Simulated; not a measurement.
# Simulated STM of Cu(110)-(1x2)-F, hollow site, part 2 of 3

Aim: Tersoff-Hamann images and vacuum spectra of Cu(110)-(1x2)-F, hollow site.

Plane-wave DFT, PBE, built-in PAW (the session's first sound run).

So far. Step 2 (Relaxing the slab): The work function of the upper face is 5.15 eV.

**3. Images and spectra**

This step: plane-wave DFT, PBE, built-in PAW; Tersoff-Hamann images.

In the Tersoff-Hamann model the current follows the density of the states between the Fermi level and the bias, at the tip's place. That density is a faint tail, so the mesh is dense, empty bands are added and converged tightly, and narrow windows give the spectrum.

input.yaml

```yaml
crystal:
  lattice:
    - [7.22, 0.0, 0.0]
    - [0.0, 2.5526554801, 0.0]
    - [0.0, 0.0, 22.6053109602]
  atoms:
    - { symbol: Cu, position: [0.0, 0.0, 0.3760178312] }
    - { symbol: Cu, position: [0.5, 0.0, 0.3760178312] }
    - { symbol: Cu, position: [0.25, 0.5, 0.4324792416] }
    - { symbol: Cu, position: [0.75, 0.5, 0.4324792416] }
    - { symbol: Cu, position: [-0.00958761, 0.0, 0.4908584267] }
    - { symbol: Cu, position: [0.50958761, 0.0, 0.4908584267] }
    - { symbol: Cu, position: [0.25, 0.5, 0.5399077957] }
    - { symbol: Cu, position: [0.75, 0.5, 0.5545893432] }
    - { symbol: Cu, position: [0.0121592149, 0.0, 0.6034426743] }
    - { symbol: Cu, position: [0.4878407851, 0.0, 0.6034426743] }
    - { symbol: F, position: [0.25, 0.5, 0.64076094] }
kpoints:
  mp_grid: { grid: [8, 24, 1] }
hamiltonian:
  xc: pbe
scf:
  occupations: { method: fermi_dirac, width: 0.05 }
  convergence: { dr2_threshold: 1.0e-09 }
  n_extra_bands: 23
efield:
  axis: 3
  dipole_correction: true
  ramp_position: 0.97
  ramp_width: 0.06
output:
  band_densities:
    - { e_range: [-0.1, 0] }
    - { e_range: [-0.5, 0] }
    - { e_range: [-1.0, 0] }
    - { e_range: [0, 0.1] }
    - { e_range: [0, 0.5] }
    - { e_range: [0, 1.0] }
    - { e_range: [-2.0, -1.8] }
    - { e_range: [-1.8, -1.6] }
    - { e_range: [-1.6, -1.4] }
    - { e_range: [-1.4, -1.2] }
    - { e_range: [-1.2, -1.0] }
    - { e_range: [-1.0, -0.8] }
    - { e_range: [-0.8, -0.6] }
    - { e_range: [-0.6, -0.4] }
    - { e_range: [-0.4, -0.2] }
    - { e_range: [-0.2, 0.0] }
    - { e_range: [0.0, 0.2] }
    - { e_range: [0.2, 0.4] }
    - { e_range: [0.4, 0.6] }
    - { e_range: [0.6, 0.8] }
    - { e_range: [0.8, 1.0] }
    - { e_range: [1.0, 1.2] }
    - { e_range: [1.2, 1.4] }
    - { e_range: [1.4, 1.6] }
    - { e_range: [1.6, 1.8] }
    - { e_range: [1.8, 2.0] }
  band_residual_tolerance: 0.0001
  dos: { projected: true, e_range: [-5, 4] }
  write_potential: true
  write_density: true
  volumetric_format: npy
basis:
  ecutwfc: "600 eV"
```

The run is started by

```bash
$ dft run input.yaml --threads 4 --pin off --max-ram 6144MiB --backend cpu --events-out ev --progress --plain --runs-dir out
```

Numbers of over 12 decimals in the logs are rounded to 6 here.

Log:

```text
[...]
Crystal: 11 atoms, lattice volume = 416.620 Å³
Basis set: ecut = 600 eV, 13893 PW (Γ)
Bands: 122, of which v1, the nominal top of the filled ones, is band 99 counted from 1 (98 counted from 0)
Symmetry: 4 space group operations
[...]
k-points: 65 of 192
[...]
SCF iter   1: F=—  HF=-67056.285668 eV  |F-HF|=—  |Δ(HF+E_count)|=         —  Δρ=2.99e-3  dr2=8.86e-2  ethr=1.77e-3  p=-0.070 e·Å  D=-3.04e-2 V/Å  ΔV_dip=0.69 eV  dr2_dipole=3.24e-3  V_vac-E_F(+/−)=4.98/4.29 eV  ⟨swp⟩=7.3  Hψ=33761  notcnv=0  defer=581
[...]
SCF iter  13: F=-67056.291109 eV  HF=-67056.291109 eV  |F-HF|=7.86e-10  |Δ(HF+E_count)|=   4.42e-9  Δρ=3.62e-7  dr2=5.36e-10  ethr=1.00e-12  p=-0.076 e·Å  D=-3.31e-2 V/Å  ΔV_dip=0.75 eV  dr2_dipole=3.06e-11  V_vac-E_F(+/−)=5.15/4.40 eV  ⟨swp⟩=19.6  Hψ=41131  notcnv=0
SCF 1 converged in 13 iterations: F = -67056.291109 eV  dr2 = 5.36e-10
[...]
SCF converged after 13 iterations
Free energy (F): -67056.291109 eV
[...]
Internal energy: -67056.267264 eV  (E = F + TS)
E sigma→0 (E₀):  -67056.279186 eV
Entropy (-TS):   -0.023845 eV (-2.168 meV/atom)
Fermi energy:    1.566289 eV
Dipole field:    D = -0.033131 V/Å  (p = -0.076280 e·Å, saw-weighted, corrected)
Work function:   Φ+ = 5.1453 eV   Φ− = 4.3964 eV
[...]
--- Band table (eV; the first three rows and the last of 65) ---
  k-point 0: bands = [... 95 lower, 0.1745, 0.2146, 0.2633, 0.3634, 0.4578, 0.8129, 2.1456, 2.7915, ... 19 higher]
  k-point 1: bands = [... 95 lower, 0.1673, 0.2434, 0.3329, 0.3767, 0.4943, 0.9352, 2.1971, 2.8333, ... 19 higher]
  k-point 2: bands = [... 95 lower, 0.2223, 0.2681, 0.2772, 0.5776, 0.5987, 1.2017, 2.3469, 2.9544, ... 19 higher]
  k-point 64: bands = [... 95 lower, 1.8306, 1.8491, 1.8680, 3.0993, 3.5394, 3.5675, 3.5839, 5.0781, ... 19 higher]
--- Band densities, each state counted as filled ---
  window                                       electrons  max residual (eV)  cut levels
  e_range: [-0.1, 0]                            0.260417             1.6e-6           0
  e_range: [-0.5, 0]                            1.531250             2.7e-6           0
  e_range: [-1, 0]                              3.708333             2.7e-6           0
  e_range: [0, 0.1]                             0.354167             3.9e-6           0
  e_range: [0, 0.5]                             1.427083             7.7e-6           0
  e_range: [0, 1]                               3.135417             2.7e-5           0
  e_range: [-2, -1.8]                           8.427083             2.1e-6           0
  e_range: [-1.8, -1.6]                         8.812500             1.6e-6           0
  e_range: [-1.6, -1.4]                        12.197917             2.6e-6           0
  e_range: [-1.4, -1.2]                         4.666667             2.4e-6           0
  e_range: [-1.2, -1]                           1.197917             2.0e-6           0
  e_range: [-1, -0.8]                           1.010417             2.3e-6           0
  e_range: [-0.8, -0.6]                         0.687500             5.8e-7           0
  e_range: [-0.6, -0.4]                         0.875000             2.5e-6           0
  e_range: [-0.4, -0.2]                         0.625000             2.1e-6           0
  e_range: [-0.2, 0]                            0.510417             2.7e-6           0
  e_range: [0, 0.2]                             0.645833             5.2e-6           0
  e_range: [0.2, 0.4]                           0.635417             7.5e-6           0
  e_range: [0.4, 0.6]                           0.593750             2.0e-5           0
  e_range: [0.6, 0.8]                           0.635417             2.7e-5           0
  e_range: [0.8, 1]                             0.625000             2.4e-5           0
  e_range: [1, 1.2]                             0.666667             1.9e-5           0
  e_range: [1.2, 1.4]                           0.656250             1.3e-5           0
  e_range: [1.4, 1.6]                           0.531250             2.0e-5           0
  e_range: [1.6, 1.8]                           0.708333             1.0e-5           0
  e_range: [1.8, 2]                             0.656250             1.3e-5           0
```

Wall time 4.7 min (4 threads of Arm Neoverse V2, shared host); peak memory 5.8 GiB.

Numbers from this step:

- energy at zero smearing: -67056.2792 eV
- work function, upper face: 5.145 eV
- work function, lower face: 4.396 eV
- dipole along the normal: -0.07628 e·Å
- decay constant at -0.1 V: 1.282 Å⁻¹
- decay constant at -0.5 V: 1.292 Å⁻¹
- decay constant at -1 V: 1.288 Å⁻¹
- decay constant at +0.1 V: 1.293 Å⁻¹
- decay constant at +0.5 V: 1.298 Å⁻¹
- decay constant at +1 V: 1.195 Å⁻¹
- step between the vacuum levels: 0.7489 eV

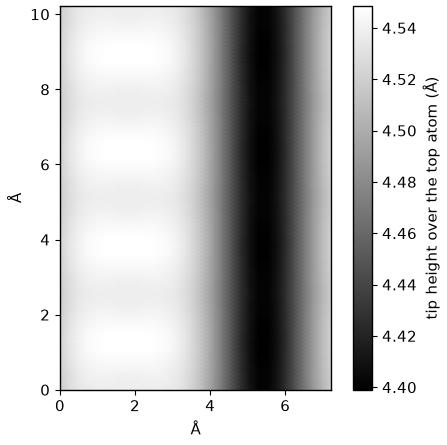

Tip height over the top atom over a1 and a2. Constant current at the density 2.127e-08 e/Å^3, sample bias +0.1 V. The cell is repeated, with its origin at the lower left corner.

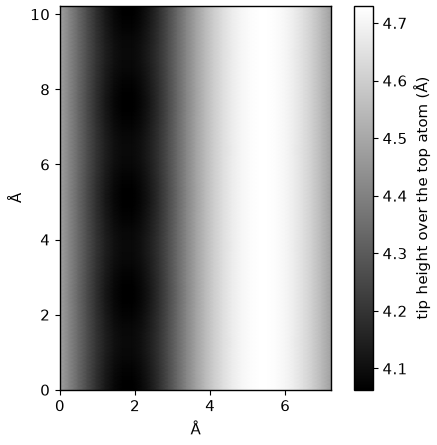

Tip height over the top atom over a1 and a2. Constant current at the density 4.792e-07 e/Å^3, sample bias +1 V. The cell is repeated, with its origin at the lower left corner.

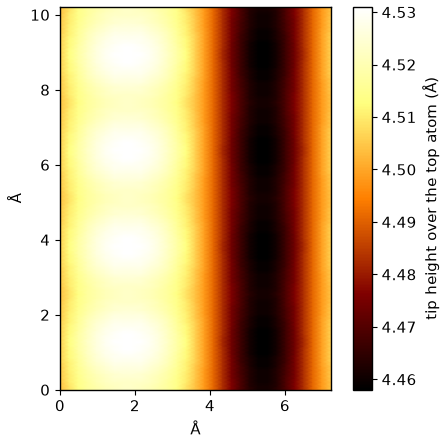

Tip height over the top atom over a1 and a2. Constant current at the density 2.894e-08 e/Å^3, sample bias -0.1 V. The cell is repeated, with its origin at the lower left corner.

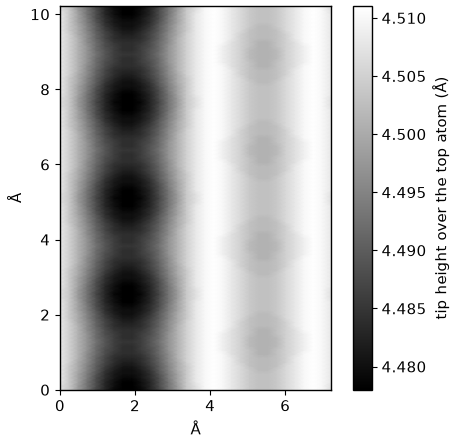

Tip height over the top atom over a1 and a2. Constant current at the density 2.564e-07 e/Å^3, sample bias -1 V. The cell is repeated, with its origin at the lower left corner.

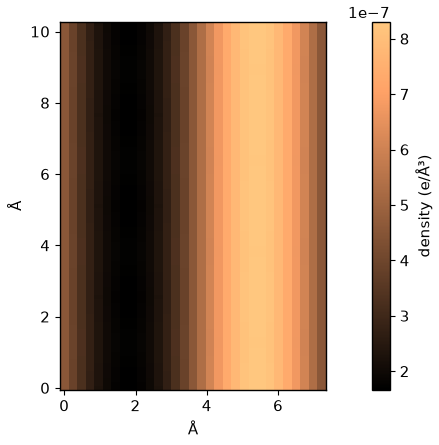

Density over a1 and a2. Constant height 4.5 Å over the top atom, sample bias +1 V. The cell is repeated, with its origin at the lower left corner.

Local density of states 4 A over the top atom against energy, zero at the Fermi level; values in e/(Å³ eV):

```csv
energy (eV),mean over the cell,over F (atom 11),over Cu (atom 9)
-1.90,4.0e-7,4.4e-7,4.1e-7
-1.70,6.6e-7,8.0e-7,6.8e-7
-1.50,9.2e-7,1.4e-6,9.3e-7
-1.30,3.8e-7,8.0e-7,3.1e-7
-1.10,6.5e-7,4.4e-7,6.5e-7
-0.90,1.3e-6,8.1e-7,1.3e-6
-0.70,1.1e-6,9.8e-7,1.1e-6
-0.50,6.8e-7,6.8e-7,7.0e-7
-0.30,1.0e-6,1.2e-6,1.0e-6
-0.10,6.5e-7,7.3e-7,6.6e-7
-0.05,1.0e-6,1.1e-6,1.1e-6
0.05,7.8e-7,8.8e-7,8.3e-7
0.10,5.1e-7,5.0e-7,5.3e-7
0.30,7.9e-7,9.5e-7,8.1e-7
0.50,1.9e-6,4.4e-7,1.7e-6
0.70,2.5e-6,6.9e-7,2.4e-6
0.90,2.3e-6,3.8e-7,2.2e-6
1.10,6.2e-6,3.5e-6,6.4e-6
1.30,8.6e-6,5.8e-6,8.8e-6
1.50,5.1e-6,4.3e-6,5.3e-6
1.70,1.4e-5,1.3e-5,1.5e-5
1.90,1.2e-5,1.3e-5,1.2e-5
```

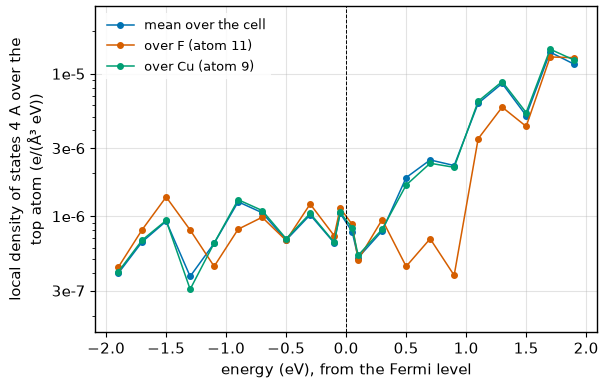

Local density of states 4 A over the top atom, plotted against energy.

States from 0 to 0.5 eV. Planar mean of the window's density against height over the top atom:

```csv
height over the top atom (Å),planar mean of the window's density (e/Å³)
1.50,1.5e-4
1.75,8.3e-5
2.00,4.5e-5
2.25,2.5e-5
2.50,1.3e-5
2.75,7.0e-6
3.00,3.7e-6
3.25,2.0e-6
3.50,1.0e-6
3.75,5.4e-7
4.00,2.8e-7
4.25,1.5e-7
4.50,7.6e-8
4.75,4.0e-8
5.00,2.1e-8
5.25,1.1e-8
5.50,5.7e-9
5.75,3.0e-9
6.00,1.6e-9
6.25,8.4e-10
6.50,4.7e-10
6.75,2.7e-10
```

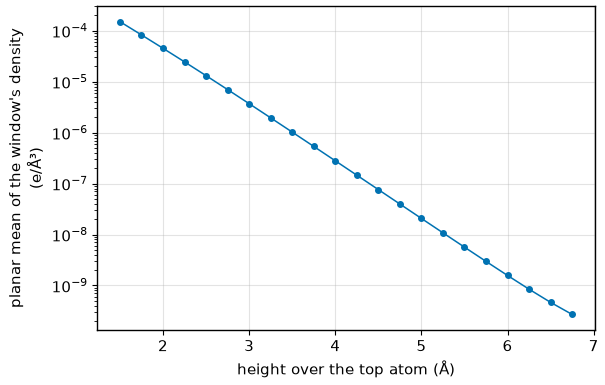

Planar mean of the window's density, plotted against height over the top atom.

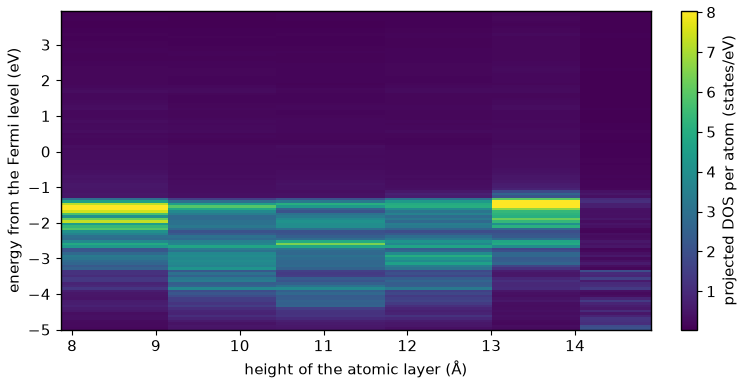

Projected DOS per atom over height of the atomic layer and energy from the Fermi level. Layers: Cu2 Cu2 Cu2 Cu2 Cu2 F from below.

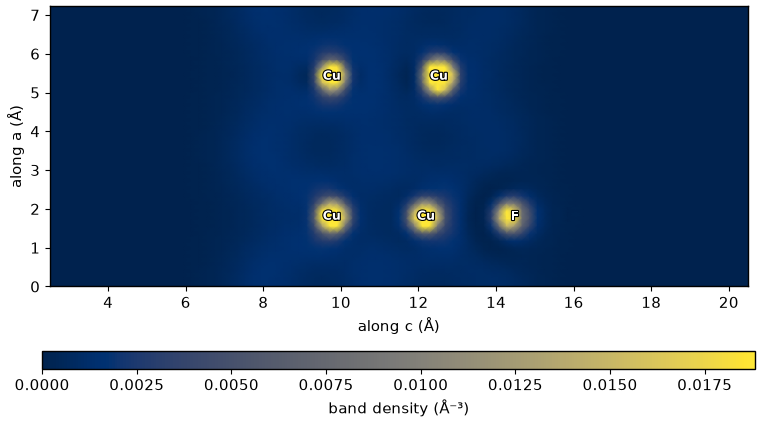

Band density in the ca plane at fractional y = 0.500, with atoms of Cu and F within 0.2 Å of it. The far vacuum is left out of the map.

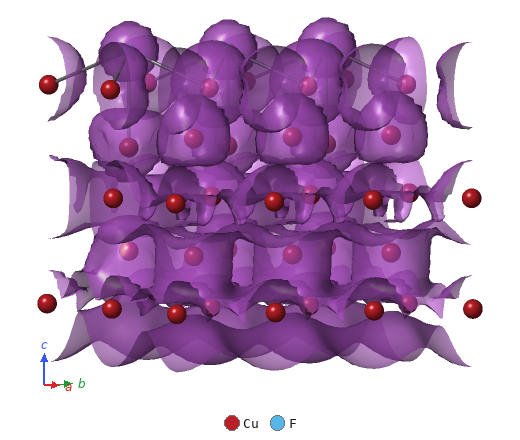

Surface of band density = 0.0012 Å⁻³, which holds about 70 % of the integral of its size. 1×3×1 cells are drawn.

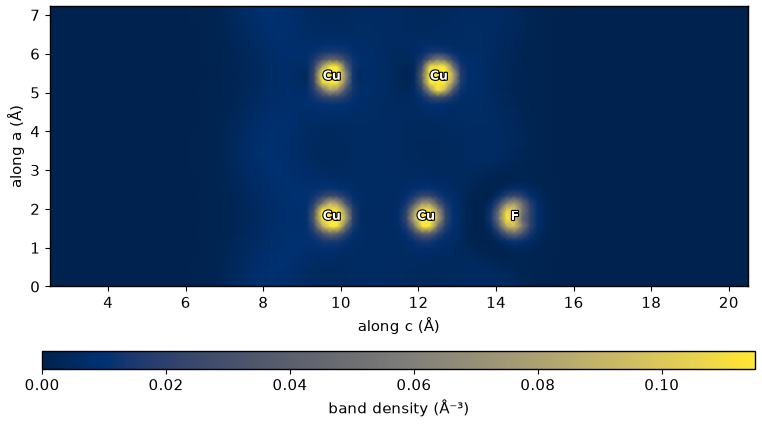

Band density in the ca plane at fractional y = 0.500, with atoms of Cu and F within 0.2 Å of it. The far vacuum is left out of the map.

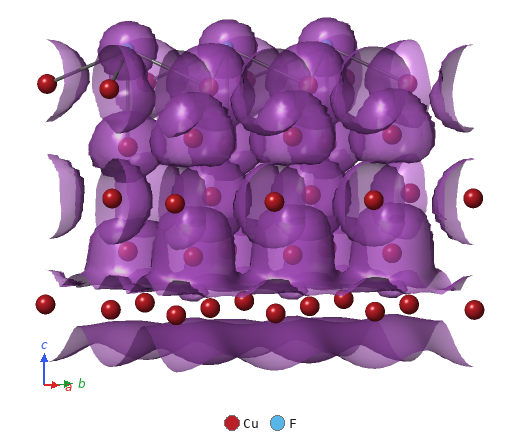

Surface of band density = 0.0066 Å⁻³, which holds about 70 % of the integral of its size. 1×3×1 cells are drawn.

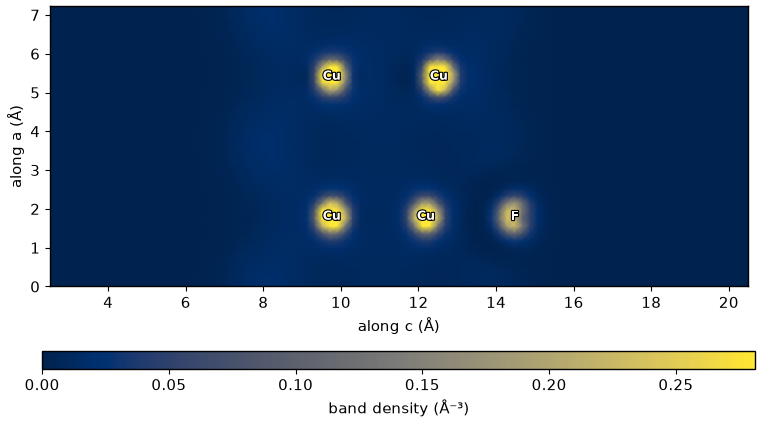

Band density in the ca plane at fractional y = 0.500, with atoms of Cu and F within 0.2 Å of it. The far vacuum is left out of the map.

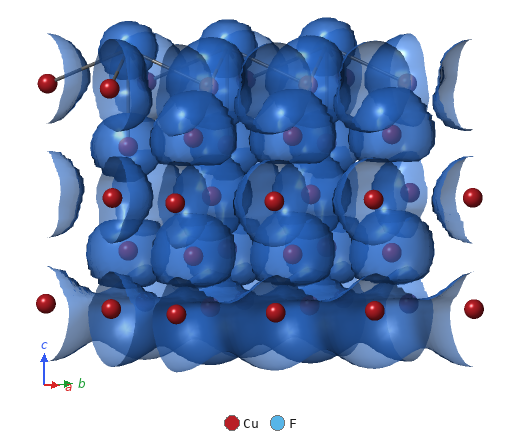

Surface of band density = 0.015 Å⁻³, which holds about 70 % of the integral of its size. 1×3×1 cells are drawn.

By hand: a state at energy E under a flat barrier decays with κ = 0.512 √(barrier in eV) Å⁻¹. For the window at +0.1 V the mean barrier is 5.15 − (+0.05) = 5.10 eV, so κ = 1.16 Å⁻¹ for states at the zone centre; the fit gives 1.29 Å⁻¹. It is larger, as for states with momentum along the surface, which decay faster.

Over the biases and setpoints the corrugation runs from 0.033 to 0.67 Å.

**4. A changed input**

A run with a changed input: it repeats the earlier run that gave the images with kpoints.mp_grid.grid from [8, 24, 1] to [2, 6, 1]; its output block differs too.

input.yaml, the sections that differ from step 3:

```yaml
kpoints:
  mp_grid: { grid: [2, 6, 1] }
output:
  band_densities: [{ e_range: [-0.5, 0] }, { e_range: [0, 0.5] }]
  write_potential: true
  write_density: true
  volumetric_format: npy
# crystal, hamiltonian, scf, efield, basis: as in step 3
```

Log:

```text
[...]
Crystal: 11 atoms, lattice volume = 416.620 Å³
Basis set: ecut = 600 eV, 13893 PW (Γ)
Bands: 122, of which v1, the nominal top of the filled ones, is band 99 counted from 1 (98 counted from 0)
Symmetry: 4 space group operations
[...]
k-points: 8 of 12
[...]
SCF iter   1: F=—  HF=-67056.211800 eV  |F-HF|=—  |Δ(HF+E_count)|=         —  Δρ=3.84e-3  dr2=2.22e-1  ethr=1.77e-3  p=-0.070 e·Å  D=-3.04e-2 V/Å  ΔV_dip=0.69 eV  dr2_dipole=2.94e-2  V_vac-E_F(+/−)=4.92/4.23 eV  ⟨swp⟩=7.4  Hψ=4156  notcnv=0  defer=65
[...]
SCF iter  14: F=-67056.206789 eV  HF=-67056.206789 eV  |F-HF|=1.43e-9  |Δ(HF+E_count)|=   1.25e-9  Δρ=2.05e-7  dr2=1.68e-10  ethr=1.00e-12  p=-0.082 e·Å  D=-3.58e-2 V/Å  ΔV_dip=0.81 eV  dr2_dipole=1.90e-12  V_vac-E_F(+/−)=5.17/4.36 eV  ⟨swp⟩=18.1  Hψ=4385  notcnv=0
SCF 1 converged in 14 iterations: F = -67056.206789 eV  dr2 = 1.68e-10
[...]
SCF converged after 14 iterations
Free energy (F): -67056.206789 eV
[...]
Internal energy: -67056.174066 eV  (E = F + TS)
E sigma→0 (E₀):  -67056.190427 eV
Entropy (-TS):   -0.032723 eV (-2.975 meV/atom)
Fermi energy:    1.587377 eV
Dipole field:    D = -0.035812 V/Å  (p = -0.082453 e·Å, saw-weighted, corrected)
Work function:   Φ+ = 5.1694 eV   Φ− = 4.3598 eV
[...]
--- Band table (eV; the first three rows and the last of 8) ---
  k-point 0: bands = [... 95 lower, 0.1397, 0.1928, 0.2627, 0.3721, 0.4345, 0.7722, 2.1311, 2.7530, ... 19 higher]
  k-point 1: bands = [... 95 lower, 0.1997, 0.4258, 0.4262, 0.8381, 1.1023, 1.8103, 2.8822, 3.3556, ... 19 higher]
  k-point 2: bands = [... 95 lower, 0.2344, 1.0583, 1.1391, 2.0086, 2.5170, 3.3530, 4.5964, 4.8299, ... 19 higher]
  k-point 7: bands = [... 95 lower, 1.7858, 1.8065, 1.8223, 3.0655, 3.5031, 3.5297, 3.5433, 5.0672, ... 19 higher]
--- Band densities, each state counted as filled ---
  window                                       electrons  max residual (eV)  cut levels
  e_range: [-0.5, 0]                            2.000000             1.1e-6           0
  e_range: [0, 0.5]                             1.666667             1.9e-5           0
```

It took 25 s on 4 threads; peak memory 2.1 GiB; 97 s of CPU time.

```csv
quantity,this run,earlier run,difference
"work function, upper face (eV)",5.169,5.145,0.024
"work function, lower face (eV)",4.360,4.396,-0.037
dipole along the normal (e·Å),-0.08245,-0.07628,-0.0062
decay constant at -0.5 V (Å⁻¹),1.291,1.292,-1.0e-3
"corrugation at -0.5 V, setpoint from 3 Å (Å)",0.1290,0.1321,-0.0031
decay constant at +0.5 V (Å⁻¹),1.312,1.298,0.014
"corrugation at +0.5 V, setpoint from 3 Å (Å)",0.2800,0.07722,0.20
```

What moves beyond 0.01 in its unit (for the dipole 0.5 % and 5e-5 e·Å, for corrugations under 0.1 Å a tenth of their size): corrugation at +0.5 V, setpoint from 3 Å (+0.203 Å), dipole along the normal (-0.00617 e·Å), work function, lower face (-0.0366 eV), work function, upper face (+0.024 eV) and decay constant at +0.5 V (+0.0136 Å⁻¹).

The change shows in the results, which are not taken further.

(Continued in part 3 of 3.)

[Logs are printed without paths, hosts, clocks, repeated set-up lines and the standing remarks that a program may print on its own settings, such as how far it seeks lower states.]

[Hosts, paths, dates, database ids (printed as entryN), source tags and the programs' standing remarks are cut or masked in the printed files.]
